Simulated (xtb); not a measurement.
Geometry relaxation of C$_{2}$H$_{8}$Sn (part 1 of 3)

System: C$_{2}$H$_{8}$Sn, SMILES [CH3][SnH2][CH3].
Method: GFN2-xTB (xtb 6.7.1).

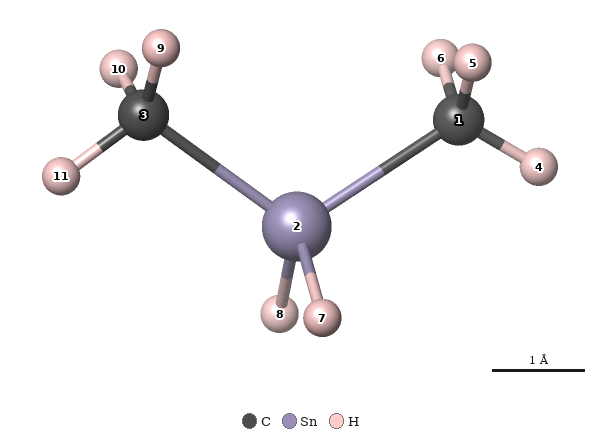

The starting structure (ball-and-stick view, seen at a tilt; atoms are numbered from 1 in the order of the input). Sticks mark near contacts. Bond lengths as drawn: C–H 1.03 to 1.13 Å, C–Sn 2.10 to 2.15 Å and H–Sn 1.63 to 1.69 Å.

### The input (start.xyz)
```
11
C2H8Sn
C     -1.34681     1.08591    -0.50720
Sn    -0.20963    -0.72811    -0.27975
C      1.61292    -0.38586     0.71384
H     -2.26200     1.01624    -0.98400
H     -0.75086     1.77810    -1.03154
H     -1.51669     1.52413     0.50793
H      0.03187    -1.38338    -1.75362
H     -1.21604    -1.77412     0.58278
H      2.15925     0.41178     0.27568
H      1.39744    -0.13810     1.77026
H      2.09795    -1.38557     0.89412
```

Machine: 1 thread of Intel Xeon (Granite Rapids), 16 GiB of memory available, shared host.

Run as:
```bash
xtb start.xyz --ohess normal -P 1 > out.txt
```

### The program's output
```
* xtb version 6.7.1
   ID    Z sym.   atoms
    1    6 C      1, 3
    2   50 Sn     2
    3    1 H      4-11

           -------------------------------------------------
          |                Calculation Setup                |
           -------------------------------------------------

          program call               : xtb start.xyz --ohess normal -P 1
          coordinate file            : start.xyz
          omp threads                :                     1

           -------------------------------------------------
          |                 G F N 2 - x T B                 |
           -------------------------------------------------

      * Hamiltonian:
        H0-scaling (s, p, d)           1.850000    2.230000    2.230000
        zeta-weighting                 0.500000
      * Dispersion:
        s8                             2.700000
        a1                             0.520000
        a2                             5.000000
        s9                             5.000000
      * Repulsion:
        kExp                           1.500000    1.000000
        rExp                           1.000000
      * Coulomb:
        alpha                          2.000000
        third order                    shell-resolved
        anisotropic                    true
        a3                             3.000000
        a5                             4.000000
        cn-shift                       1.200000
        cn-exp                         4.000000
        max-rad                        5.000000

          ...................................................
          :                      SETUP                      :
          :.................................................:
          :  # basis functions                  26          :
          :  # atomic orbitals                  25          :
          :  # shells                           15          :
          :  # electrons                        20          :
          :  max. iterations                   250          :
          :  Hamiltonian                  GFN2-xTB          :
          :  restarted?                      false          :
          :  GBSA solvation                  false          :
          :  PC potential                    false          :
          :  electronic temp.          300.0000000     K    :
          :  accuracy                    1.0000000          :
          :  -> integral cutoff          0.2500000E+02      :
          :  -> integral neglect         0.1000000E-07      :
          :  -> SCF convergence          0.1000000E-05 Eh   :
          :  -> wf. convergence          0.1000000E-03 e    :
          :  Broyden damping             0.4000000          :
          :  net charge                          0          :
          :  unpaired electrons                  0          :
          ...................................................

 iter      E             dE          RMSdq      gap      omega  full diag
   1    -10.3630673 -0.103631E+02  0.453E+00    6.39       0.0  T
   2    -10.3478287  0.152386E-01  0.112E+01    6.90       1.0  T
   3    -10.4763948 -0.128566E+00  0.746E+00    6.89       1.0  T
   4    -10.5091073 -0.327125E-01  0.297E+00    6.90       1.0  T
   5    -10.5251570 -0.160497E-01  0.222E-01    6.86       1.0  T
   6    -10.5251765 -0.194888E-04  0.157E-01    6.88       1.0  T
   7    -10.5251768 -0.274157E-06  0.113E-01    6.88       1.0  T
   8    -10.5251825 -0.569415E-05  0.394E-02    6.88       1.0  T
   9    -10.5251833 -0.800161E-06  0.787E-03    6.88       3.8  T
  10    -10.5251833 -0.165503E-07  0.209E-03    6.88      14.4  T
  11    -10.5251833 -0.574188E-08  0.108E-03    6.88      28.0  T
  12    -10.5251833 -0.917817E-09  0.284E-04    6.88     106.3  T
  13    -10.5251833 -0.781437E-10  0.520E-05    6.88     579.5  T

   *** convergence criteria satisfied after 13 iterations ***

         #    Occupation            Energy/Eh            Energy/eV
      -------------------------------------------------------------
         1        2.0000           -0.7627739             -20.7561
       ...           ...                  ...                  ...
         4        2.0000           -0.4925471             -13.4029
         5        2.0000           -0.4755444             -12.9402
         6        2.0000           -0.4746349             -12.9155
         7        2.0000           -0.4678674             -12.7313
         8        2.0000           -0.4328839             -11.7794
         9        2.0000           -0.4245870             -11.5536
        10        2.0000           -0.4130555             -11.2398 (HOMO)
        11                         -0.1602564              -4.3608 (LUMO)
        12                         -0.1166618              -3.1745
        13                         -0.0911355              -2.4799
        14                         -0.0872072              -2.3730
        15                         -0.0186212              -0.5067
       ...                                ...                  ...
        25                          0.7333796              19.9563
      -------------------------------------------------------------
                  HL-Gap            0.2527991 Eh            6.8790 eV
             Fermi-level           -0.2866560 Eh           -7.8003 eV

 SCC (total)                   0 d,  0 h,  0 min,  0.003 sec
 SCC setup                      ...        0 min,  0.000 sec (  1.640%)
 Dispersion                     ...        0 min,  0.000 sec (  0.856%)
 classical contributions        ...        0 min,  0.000 sec (  0.347%)
 integral evaluation            ...        0 min,  0.001 sec ( 16.750%)
 iterations                     ...        0 min,  0.002 sec ( 51.200%)
 molecular gradient             ...        0 min,  0.001 sec ( 27.816%)
 printout                       ...        0 min,  0.000 sec (  1.222%)

         :::::::::::::::::::::::::::::::::::::::::::::::::::::
         ::                     SUMMARY                     ::
         :::::::::::::::::::::::::::::::::::::::::::::::::::::
         :: total energy             -10.394585503119 Eh    ::
         :: gradient norm              0.093957849229 Eh/a0 ::
         :: HOMO-LUMO gap              6.879014757251 eV    ::
         ::.................................................::
         :: SCC energy               -10.525175804710 Eh    ::
         :: -> isotropic ES            0.004232835200 Eh    ::
         :: -> anisotropic ES          0.002967741699 Eh    ::
         :: -> anisotropic XC          0.006619844008 Eh    ::
         :: -> dispersion             -0.004965812189 Eh    ::
         :: repulsion energy           0.130590301592 Eh    ::
         :: add. restraining           0.000000000000 Eh    ::
         :: total charge               0.000000000000 e     ::
         :::::::::::::::::::::::::::::::::::::::::::::::::::::

      -----------------------------------------------------------
     |                   =====================                   |
     |                        A N C O P T                        |
     |                   =====================                   |
     |               Approximate Normal Coordinate               |
     |                Rational Function Optimizer                |
      -----------------------------------------------------------
      -----------------------------------------------------------
     |                   =====================                   |
     |                        A N C O P T                        |
     |                   =====================                   |
     |               Approximate Normal Coordinate               |
     |                Rational Function Optimizer                |
      -----------------------------------------------------------

          ...................................................
          :                      SETUP                      :
          :.................................................:
          :   optimization level            normal          :
          :   max. optcycles                   200          :
          :   ANC micro-cycles                  20          :
          :   degrees of freedom                27          :
          :.................................................:
          :   RF solver                   davidson          :
          :   write xtbopt.log                true          :
          :   linear?                        false          :
          :   energy convergence         0.5000000E-05 Eh   :
          :   grad. convergence          0.1000000E-02 Eh/α :
          :   maxmium RF displ.          1.0000000          :
          :   Hlow (freq-cutoff)         0.1000000E-01      :
          :   Hmax (freq-cutoff)         5.0000000          :
          :   S6 in model hess.         20.0000000          :
          ...................................................

generating ANC from exact Hessian ...
Using Lindh-Hessian (1995)
 Shifting diagonal of input Hessian by    9.2646630806098567E-003
 Lowest  eigenvalues of input Hessian
    0.000000    0.000000    0.000000    0.000000    0.000000    0.000000
    0.010000    0.010460    0.010897    0.011030    0.011547    0.011961
    0.012731    0.017849    0.018501    0.021959    0.022730    0.044943
 Highest eigenvalues
    0.663764    0.729230    0.919146    1.080399    1.174751    1.217333

........................................................................
.............................. CYCLE    1 ..............................
........................................................................

 iter      E             dE          RMSdq      gap      omega  full diag
   1    -10.5251833 -0.105252E+02  0.310E-05    6.88       0.0  T
   2    -10.5251833  0.799361E-13  0.826E-06    6.88    3651.0  T
   3    -10.5251833  0.156319E-12  0.227E-05    6.88    1329.1  T
     SCC iter.                  ...        0 min,  0.001 sec
     gradient                   ...        0 min,  0.001 sec
 * total energy  :   -10.3945855 Eh     change       -0.1776357E-13 Eh
   gradient norm :     0.0939577 Eh/α   predicted     0.0000000E+00 (-100.00%)
   displ. norm   :     0.3666460 α      lambda       -0.1898007E-01
   maximum displ.:     0.2378821 α      in ANC's #14, #11, #6, ...

........................................................................
.............................. CYCLE    2 ..............................
........................................................................

 iter      E             dE          RMSdq      gap      omega  full diag
   1    -10.5249064 -0.105249E+02  0.182E+00    6.57       0.0  T
   2    -10.5257439 -0.837432E-03  0.825E-01    6.52       1.0  T
   3    -10.5259403 -0.196439E-03  0.777E-01    6.54       1.0  T
   4    -10.5260983 -0.157951E-03  0.259E-01    6.52       1.0  T
   5    -10.5261206 -0.223551E-04  0.194E-01    6.52       1.0  T
   6    -10.5261326 -0.120098E-04  0.491E-02    6.52       1.0  T
   7    -10.5261335 -0.906573E-06  0.157E-02    6.52       1.9  T
   8    -10.5261336 -0.681742E-07  0.477E-03    6.52       6.3  T
   9    -10.5261336 -0.488197E-08  0.155E-03    6.52      19.4  T
  10    -10.5261336 -0.179954E-08  0.548E-04    6.52      55.0  T
  11    -10.5261336 -0.228921E-09  0.924E-05    6.52     326.5  T
     SCC iter.                  ...        0 min,  0.001 sec
     gradient                   ...        0 min,  0.001 sec
 * total energy  :   -10.4049964 Eh     change       -0.1041086E-01 Eh
   gradient norm :     0.0311822 Eh/α   predicted    -0.1076578E-01 (   3.41%)
   displ. norm   :     0.2510288 α      lambda       -0.3390190E-02
   maximum displ.:     0.1506574 α      in ANC's #7, #5, #13, ...

........................................................................
.............................. CYCLE    3 ..............................
........................................................................

 iter      E             dE          RMSdq      gap      omega  full diag
   1    -10.5267035 -0.105267E+02  0.963E-01    6.35       0.0  T
   2    -10.5269400 -0.236548E-03  0.548E-01    6.35       1.0  T
   3    -10.5270203 -0.802344E-04  0.412E-01    6.36       1.0  T
   4    -10.5270504 -0.301652E-04  0.191E-01    6.35       1.0  T
   5    -10.5271256 -0.752085E-04  0.540E-02    6.35       1.0  T
   6    -10.5271268 -0.120109E-05  0.207E-02    6.35       1.5  T
   7    -10.5271270 -0.166966E-06  0.498E-03    6.35       6.1  T
   8    -10.5271270 -0.777430E-08  0.214E-03    6.35      14.1  T
   9    -10.5271270 -0.332239E-08  0.101E-03    6.35      29.8  T
  10    -10.5271270 -0.616085E-09  0.377E-04    6.35      80.0  T
  11    -10.5271270 -0.152939E-09  0.890E-05    6.35     338.8  T
     SCC iter.                  ...        0 min,  0.001 sec
     gradient                   ...        0 min,  0.001 sec
 * total energy  :   -10.4060105 Eh     change       -0.1014114E-02 Eh
   gradient norm :     0.0091963 Eh/α   predicted    -0.1801912E-02 (  77.68%)
   displ. norm   :     0.1253329 α      lambda       -0.6438504E-03
   maximum displ.:     0.0786519 α      in ANC's #7, #9, #4, ...

........................................................................
.............................. CYCLE    4 ..............................
........................................................................

 iter      E             dE          RMSdq      gap      omega  full diag
   1    -10.5282649 -0.105283E+02  0.525E-01    6.40       0.0  T
   2    -10.5283107 -0.458391E-04  0.277E-01    6.40       1.0  T
   3    -10.5283085  0.218272E-05  0.235E-01    6.40       1.0  T
   4    -10.5283308 -0.222622E-04  0.834E-02    6.40       1.0  T
   5    -10.5283385 -0.773272E-05  0.505E-02    6.40       1.0  T
   6    -10.5283393 -0.754867E-06  0.173E-02    6.40       1.7  T
   7    -10.5283394 -0.108042E-06  0.402E-03    6.40       7.5  T
   8    -10.5283394 -0.536697E-08  0.636E-04    6.40      47.4  T
   9    -10.5283394 -0.119195E-09  0.185E-04    6.40     163.2  T
     SCC iter.                  ...        0 min,  0.001 sec
     gradient                   ...        0 min,  0.001 sec
 * total energy  :   -10.4063111 Eh     change       -0.3006193E-03 Eh
   gradient norm :     0.0020525 Eh/α   predicted    -0.3269838E-03 (   8.77%)
   displ. norm   :     0.0434375 α      lambda       -0.4435424E-04
   maximum displ.:     0.0275773 α      in ANC's #8, #9, #5, ...

........................................................................
.............................. CYCLE    5 ..............................
........................................................................
```

The xtb run behind this (11 atoms in its input) took 0.19 s (wall time) on one thread of Intel Xeon 6975P-C (Granite Rapids). The machine was shared with other jobs.
